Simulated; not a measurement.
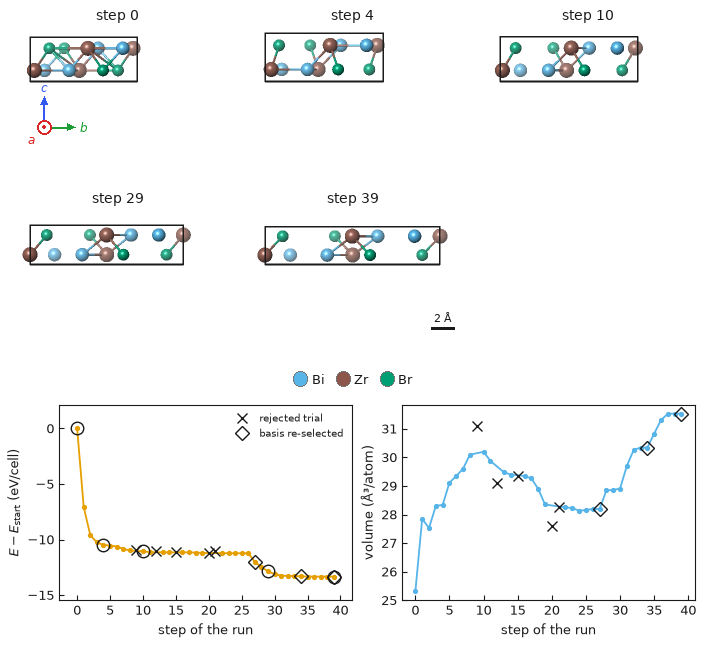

Frames of a relaxation of solid ZrBiBr (a generated structure, set up in Pnma), marked on the history of the run. A ball-and-stick model of the cell of the calculation, seen along the a axis.

The start is a swapped structure.

These are results of DFT, PAW plane waves, PBE, not measurements. Settings: plane-wave cutoff 420 eV; k-point mesh 4 × 3 × 7; occupations fermi dirac; smearing width 0.0986 eV; no spin polarisation; cell and atoms relaxed; force threshold 0.03 eV/Å; at most 60 steps.

**What happens along the run?**

The largest moves relative to the cell, 1.29 Å, are those of Br atoms. Largest moves by element: Br 1.29 Å, Zr 0.67 Å, Bi 0.56 Å. Cell: a 7.949 → 7.121 Å (−10.4 %), b 9.614 → 15.680 Å (+63.1 %), c 3.974 → 3.388 Å (−14.7 %). Volume +24.6 %. Among the contacts that change: Br–Zr 3.775 → 6.830 Å, Br–Zr 3.745 → 6.342 Å, Bi–Zr 3.379 → 5.795 Å, Bi–Br 2.827 → 4.341 Å. Near contacts open: Bi–Br (2.83 → 4.34 Å), Bi–Zr (3.38 → 5.80 Å). Bond angles that change, for instance: Bi–Zr–Br 120.8° → 85.7°, Bi–Zr–Bi 97.2° → 67.6°, Zr–Bi–Zr 97.2° → 67.6°. The space group stays Pnma (No. 62). After 31 accepted moves (39 points after the start) the energy has fallen by 13.335 eV per cell of the calculation. Largest force component: 4 eV/Å at the start, 0.0017 eV/Å at the end. Pressure: 18.46 GPa at the start and −0.01 GPa at the end. The line search rejected the trial steps at points 9, 12, 15, 20, 21 of the run, counted from 0. The SCF was repeated 3 times at an unchanged geometry on a basis and grid sized afresh for the cell, which shifted the energy by 0.776 eV per cell of the calculation at most. Energy changes below include the shifts from bases selected anew. From step 0 to 4: Br atoms move most (0.68 Å), volume +12.0 %, energy −10.482 eV per cell of the calculation. From step 4 to 10: Zr atoms move most (0.45 Å), volume +6.6 %, energy −0.584 eV per cell of the calculation. From step 10 to 29: Bi atoms move most (0.31 Å), volume −4.4 %, energy −1.795 eV per cell of the calculation. From step 29 to 39: Bi atoms move most (0.25 Å), volume +9.3 %, energy −0.475 eV per cell of the calculation.

```json
{"step": "0", "E − E(0), meV/atom": "0.00", "largest force component, eV/Å": "3.9678", "pressure, GPa": "18.46", "volume, Å³/atom": "25.309", "note": ""}
{"step": "1", "E − E(0), meV/atom": "-590.82", "largest force component, eV/Å": "2.3053", "pressure, GPa": "3.01", "volume, Å³/atom": "27.853", "note": ""}
{"step": "2", "E − E(0), meV/atom": "-800.01", "largest force component, eV/Å": "1.0791", "pressure, GPa": "1.75", "volume, Å³/atom": "27.526", "note": ""}
{"step": "3", "E − E(0), meV/atom": "-855.14", "largest force component, eV/Å": "0.5021", "pressure, GPa": "0.66", "volume, Å³/atom": "28.302", "note": ""}
{"step": "4", "E − E(0), meV/atom": "-873.51", "largest force component, eV/Å": "0.2886", "pressure, GPa": "1.09", "volume, Å³/atom": "28.337", "note": ""}
{"step": "5", "E − E(0), meV/atom": "-878.04", "largest force component, eV/Å": "0.2572", "pressure, GPa": "-0.72", "volume, Å³/atom": "29.112", "note": ""}
{"step": "6", "E − E(0), meV/atom": "-885.85", "largest force component, eV/Å": "0.1682", "pressure, GPa": "-0.29", "volume, Å³/atom": "29.350", "note": ""}
{"step": "7", "E − E(0), meV/atom": "-902.47", "largest force component, eV/Å": "0.1031", "pressure, GPa": "0.47", "volume, Å³/atom": "29.606", "note": ""}
{"step": "8", "E − E(0), meV/atom": "-915.21", "largest force component, eV/Å": "0.2284", "pressure, GPa": "0.12", "volume, Å³/atom": "30.094", "note": ""}
{"step": "9", "E − E(0), meV/atom": "-913.15", "largest force component, eV/Å": "0.1924", "pressure, GPa": "-2.68", "volume, Å³/atom": "31.094", "note": "rejected"}
{"step": "10", "E − E(0), meV/atom": "-922.15", "largest force component, eV/Å": "0.1073", "pressure, GPa": "-0.44", "volume, Å³/atom": "30.194", "note": ""}
{"step": "12", "E − E(0), meV/atom": "-922.72", "largest force component, eV/Å": "0.2326", "pressure, GPa": "-0.46", "volume, Å³/atom": "29.104", "note": "rejected"}
{"step": "13", "E − E(0), meV/atom": "-929.17", "largest force component, eV/Å": "0.0254", "pressure, GPa": "0.10", "volume, Å³/atom": "29.474", "note": ""}
{"step": "15", "E − E(0), meV/atom": "-929.49", "largest force component, eV/Å": "0.0315", "pressure, GPa": "0.05", "volume, Å³/atom": "29.338", "note": "rejected"}
{"step": "16", "E − E(0), meV/atom": "-929.55", "largest force component, eV/Å": "0.0074", "pressure, GPa": "-0.01", "volume, Å³/atom": "29.349", "note": ""}
{"step": "18", "E − E(0), meV/atom": "-930.54", "largest force component, eV/Å": "0.0574", "pressure, GPa": "0.09", "volume, Å³/atom": "28.897", "note": ""}
{"step": "19", "E − E(0), meV/atom": "-933.70", "largest force component, eV/Å": "0.1445", "pressure, GPa": "0.15", "volume, Å³/atom": "28.351", "note": ""}
{"step": "21", "E − E(0), meV/atom": "-921.75", "largest force component, eV/Å": "0.6540", "pressure, GPa": "0.21", "volume, Å³/atom": "28.245", "note": "rejected"}
{"step": "22", "E − E(0), meV/atom": "-935.59", "largest force component, eV/Å": "0.0346", "pressure, GPa": "0.07", "volume, Å³/atom": "28.246", "note": ""}
{"step": "24", "E − E(0), meV/atom": "-936.05", "largest force component, eV/Å": "0.0111", "pressure, GPa": "0.04", "volume, Å³/atom": "28.129", "note": ""}
{"step": "25", "E − E(0), meV/atom": "-936.06", "largest force component, eV/Å": "0.0040", "pressure, GPa": "0.01", "volume, Å³/atom": "28.159", "note": ""}
{"step": "27", "E − E(0), meV/atom": "-1000.75", "largest force component, eV/Å": "0.0174", "pressure, GPa": "2.65", "volume, Å³/atom": "28.192", "note": "same geometry, new basis"}
{"step": "28", "E − E(0), meV/atom": "-1039.52", "largest force component, eV/Å": "0.2056", "pressure, GPa": "0.95", "volume, Å³/atom": "28.845", "note": ""}
{"step": "30", "E − E(0), meV/atom": "-1093.07", "largest force component, eV/Å": "0.0576", "pressure, GPa": "0.78", "volume, Å³/atom": "28.909", "note": ""}
{"step": "31", "E − E(0), meV/atom": "-1103.56", "largest force component, eV/Å": "0.0459", "pressure, GPa": "0.25", "volume, Å³/atom": "29.703", "note": ""}
{"step": "33", "E − E(0), meV/atom": "-1106.23", "largest force component, eV/Å": "0.0092", "pressure, GPa": "0.02", "volume, Å³/atom": "30.340", "note": ""}
{"step": "34", "E − E(0), meV/atom": "-1109.54", "largest force component, eV/Å": "0.0079", "pressure, GPa": "0.21", "volume, Å³/atom": "30.340", "note": "same geometry, new basis"}
{"step": "36", "E − E(0), meV/atom": "-1111.03", "largest force component, eV/Å": "0.0479", "pressure, GPa": "0.19", "volume, Å³/atom": "31.303", "note": ""}
{"step": "37", "E − E(0), meV/atom": "-1111.13", "largest force component, eV/Å": "0.0192", "pressure, GPa": "-0.03", "volume, Å³/atom": "31.524", "note": ""}
{"step": "39", "E − E(0), meV/atom": "-1111.29", "largest force component, eV/Å": "0.0017", "pressure, GPa": "-0.01", "volume, Å³/atom": "31.528", "note": "same geometry, new basis"}
```

Timing: the run behind this (12 atoms in its input) needed 41 min of wall time on 2 threads of Arm Neoverse N1, with a peak memory of 1.1 GiB. The command was `dft run input.yaml --threads 2 --pin off --max-ram 2560MiB --backend cpu --events-out ev --progress --plain --runs-dir out`. The host was shared with other jobs. The program was a development build.
